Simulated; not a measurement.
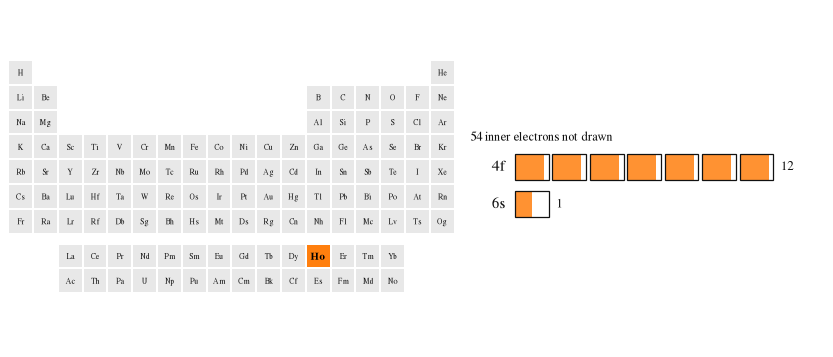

Fig. 1: Left, the place of holmium in the periodic table; right, the outer shells as the input fills them: a box for each of the 2l + 1 orbitals, shaded by the share of the shell that is filled, with the electron count at the right.

## Run report: Ho, atomic calculation

- system: Ho, configuration [Xe] 4f12 6s1.
- method: Dirac Kohn-Sham, PBE, spin-unpolarised, spherical densities, point nucleus (a radial solver)

## Input file
```
Z 67
configuration [Xe] 4f12 6s1
relativity Dirac
functional pbe,pbe
spin unpolarised
j_filling average
nucleus point
c 137.035999084
```

Energies in input and log are in hartree, lengths in bohr.

## The program's output
```
1s1/2   1   2.0000       -2037.16899269
2s1/2   1   2.0000        -340.45951869
2p1/2   1   2.0000        -324.00790127
2p3/2   1   4.0000        -292.51323283
3s1/2   1   2.0000         -75.93855788
3p1/2   1   2.0000         -68.74749436
3p3/2   1   4.0000         -62.16859481
3d3/2   1   4.0000         -49.85361227
3d5/2   1   6.0000         -48.41624318
4s1/2   1   2.0000         -14.90259119
4p1/2   1   2.0000         -12.04870521
4p3/2   1   4.0000         -10.57521518
4d3/2   1   4.0000          -5.88168994
4d5/2   1   6.0000          -5.61471220
4f5/2   1   5.1429          -0.03677899
4f7/2   1   6.8571          -0.00274116
5s1/2   1   2.0000          -1.78082843
5p1/2   1   2.0000          -1.02570708
5p3/2   1   4.0000          -0.84900500
6s1/2   1   1.0000          -0.15030774
Etot -12628.348559340426
Ekin 13901.033357499697
Encl -31218.590940410275
Eh 4961.503212787828
Exc -272.29418921767297
err 0.20963514168488168
it 170
```

## Outcome

- outcome: not converged
- total energy: −12628.3486 hartree
- kinetic energy: 13901.0334 hartree
- electron–nucleus energy: −31218.5909 hartree
- Hartree energy: 4961.5032 hartree
- exchange–correlation energy: −272.294189 hartree
- SCF iterations: 170
- hardware: 1 CPU thread, shared host
- wall time: 2.5 s

## What went wrong

The run did not meet its convergence test in 170 iterations, so its last values are not results.
